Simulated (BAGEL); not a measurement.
**BH3 (SMILES [H]B([H])[H]) at HF/STO-3G (density fitting with qzvpp-jkfit)**

Aim: the vertical singlet–triplet gap of BH3 at HF/STO-3G (density fitting with qzvpp-jkfit), from 2 runs. 

The calculation is run with BAGEL 1.2.2.

1 further run of the same task is left out (set aside as unsound or not needed). Runs told in other sessions of the task aren't counted.

**1. The structure to begin with**

BH3: 4 atoms, total charge 0, spin state singlet. SMILES: `[H]B([H])[H]`. The shape is that of a GFN2-xTB optimisation.

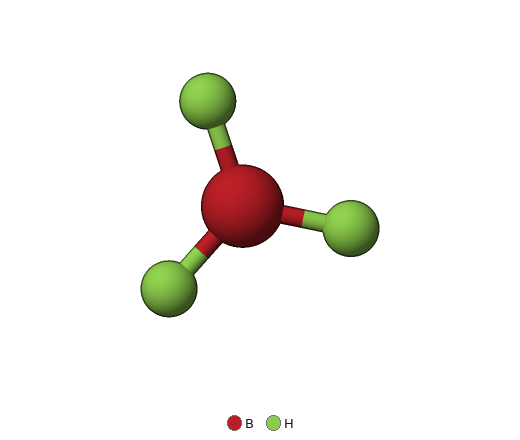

Viewed from a chosen angle; boron red, hydrogen green.

**2. A single-point energy at HF/STO-3G (density fitting with qzvpp-jkfit)**

File input.json:

```json
{ "bagel" : [

{
  "title" : "molecule",
  "basis" : "sto-3g",
  "df_basis" : "qzvpp-jkfit",
  "angstrom" : true,
  "geometry" : [
    { "atom" : "B", "xyz" : [       0.000060,       0.000030,      -0.001400 ] },
    { "atom" : "H", "xyz" : [       1.163870,      -0.030320,       0.015280 ] },
    { "atom" : "H", "xyz" : [      -0.555340,       1.023410,      -0.018650 ] },
    { "atom" : "H", "xyz" : [      -0.608600,      -0.993120,       0.004770 ] }
  ]
},

{ "title" : "hf", "charge" : 0 },

{ "title" : "print", "file" : "orbitals.molden", "orbitals" : true }

]}
```

Run with:

```
BAGEL_NUM_THREADS=1 BAGEL input.json > input.out
```

Log:

```text
* using 1 threads per process

  ===============================================================
  ===============================================================

  *** Geometry ***

  { "atom" : "B", "xyz" : [      0.000113,      0.000057,     -0.002646 ] },
  { "atom" : "H", "xyz" : [      2.199396,     -0.057296,      0.028875 ] },
  { "atom" : "H", "xyz" : [     -1.049441,      1.933965,     -0.035243 ] },
  { "atom" : "H", "xyz" : [     -1.150087,     -1.876725,      0.009014 ] },

  Number of auxiliary basis functions:      129

  Since a DF basis is specified, we compute 2- and 3-index integrals:
    o Being stored without compression. Storage requirement is 0.000 GB

  Number of basis functions:        8
  Number of electrons      :        8

    * METHOD: MOLECULE                             0.05

  *** RHF ***

  === Nuclear Repulsion ===
     7.6030819077

      * DIIS with orbital gradients will be used.

  === RHF iteration (sto-3g) ===
      0        -26.05167750          0.02461285           0.00
      1        -26.06983222          0.00526003           0.00
      2        -26.07079198          0.00054872           0.00
      3        -26.07080202          0.00000521           0.00
      4        -26.07080202          0.00000026           0.00
      5        -26.07080202          0.00000001           0.00
      6        -26.07080202          0.00000000           0.00
    * SCF iteration converged.

    * Permanent dipole moment:
           (   -0.000034,     0.000011,     0.002267) a.u.

    * METHOD: HF                                   0.09

    * METHOD: PRINT                                0.00

  ===============================================================
```

Wall time 0.73 s (1 thread of AMD EPYC, shared host); peak memory 0.14 GiB.

**3. The triplet**

File job.json:

```json
{ "bagel" : [

{
  "title" : "molecule",
  "basis" : "sto-3g",
  "df_basis" : "qzvpp-jkfit",
  "angstrom" : true,
  "geometry" : [
    { "atom" : "B", "xyz" : [    0.000060,    0.000030,   -0.001400 ] },
    { "atom" : "H", "xyz" : [    1.163870,   -0.030320,    0.015280 ] },
    { "atom" : "H", "xyz" : [   -0.555340,    1.023410,   -0.018650 ] },
    { "atom" : "H", "xyz" : [   -0.608600,   -0.993120,    0.004770 ] }
  ]
},
{
  "title" : "uhf",
  "nopen" : 2
},
{
  "title" : "print",
  "file" : "orbitals.molden",
  "orbitals" : true
}

]}
```

Run with:

```
BAGEL_NUM_THREADS=1 BAGEL job.json > job.out
```

Log:

```text
* using 1 threads per process

  ===============================================================
  ===============================================================

  *** Geometry ***

  { "atom" : "B", "xyz" : [      0.000113,      0.000057,     -0.002646 ] },
  { "atom" : "H", "xyz" : [      2.199396,     -0.057296,      0.028875 ] },
  { "atom" : "H", "xyz" : [     -1.049441,      1.933965,     -0.035243 ] },
  { "atom" : "H", "xyz" : [     -1.150087,     -1.876725,      0.009014 ] },

  Number of auxiliary basis functions:      129

  Since a DF basis is specified, we compute 2- and 3-index integrals:
    o Being stored without compression. Storage requirement is 0.000 GB

  Number of basis functions:        8
  Number of electrons      :        8

    * METHOD: MOLECULE                             0.05

  *** Open-shell HF ***

  === Nuclear Repulsion ===
     7.6030819077

      * DIIS with orbital gradients will be used.

  === UHF iteration (sto-3g) ===
      0        -25.79502638          0.04093290           0.00
      1        -25.81191052          0.01166607           0.01
      2        -25.81356931          0.00600494           0.01
      3        -25.81416804          0.00336133           0.00
      4        -25.81446020          0.00027414           0.00
      5        -25.81446748          0.00013978           0.00
      6        -25.81446978          0.00008855           0.01
      7        -25.81447008          0.00008924           0.01
      8        -25.81446959          0.00008799           0.01
      9        -25.81446654          0.00009389           0.01
     10        -25.81447669          0.00006283           0.00
     11        -25.81447797          0.00005580           0.00
     12        -25.81447832          0.00012991           0.00
     13        -25.81447920          0.00001524           0.00
     14        -25.81447936          0.00000668           0.00
     15        -25.81447936          0.00000072           0.00
     16        -25.81447936          0.00000020           0.00
     17        -25.81447936          0.00000005           0.01
     18        -25.81447936          0.00000001           0.01
     19        -25.81447936          0.00000001           0.01
    * SCF iteration converged.

    * S^2 (UHF) is 2.0046

    * Permanent dipole moment:
           (    0.333924,     0.545568,    -0.003848) a.u.

    * METHOD: UHF                                  0.18

    * METHOD: PRINT                                0.00

  ===============================================================
```

Run time: 0.83 s. Hardware: 1 thread of AMD EPYC, shared host; peak memory 0.14 GiB.

**4. Summary of results**

At HF/STO-3G (density fitting with qzvpp-jkfit):

| quantity | value |
| --- | --- |
| singlet: total energy | -26.07080 Eh |
| singlet: dipole moment | 0.01 D |
| singlet: HOMO energy | -12.79 eV |
| singlet: LUMO energy | 6.48 eV |
| singlet: HOMO–LUMO gap | 19.26 eV |
| triplet: total energy | -25.81448 Eh |
| triplet: dipole moment | 1.63 D |
| triplet: ⟨S²⟩ | 2.005 |
| vertical energy of the triplet above the singlet | 6.975 eV |

What this shows: At this shape the triplet lies 6.97 eV (673 kJ/mol) above the singlet. In a minimal basis such a difference can be off by several eV, whatever the method.
